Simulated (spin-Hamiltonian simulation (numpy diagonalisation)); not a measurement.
# Nb⁴⁺: resonance fields against angle

Each point is a computed resonance of Nb⁴⁺ at 9.5 GHz for one direction of the field in the zx plane. Spin S = 1/2; g = 1.9216, 1.9271 and 1.9321 along x, y and z; A(⁹³Nb) = −361, −360 and −761 MHz along x, y and z.

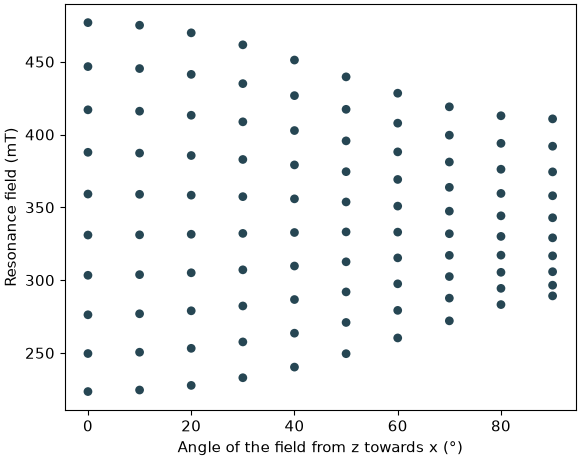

The ⁹³Nb nucleus, with spin 9/2, splits the resonance into ten. With the field along z the lines run from 223.5 to 476.8 mT, so |A| = g μ_B ΔB/h = 761 MHz for a mean step of 28.15 mT. With the field along x the lines run from 289.2 to 410.7 mT, so |A| = g μ_B ΔB/h = 363 MHz for a mean step of 13.51 mT.
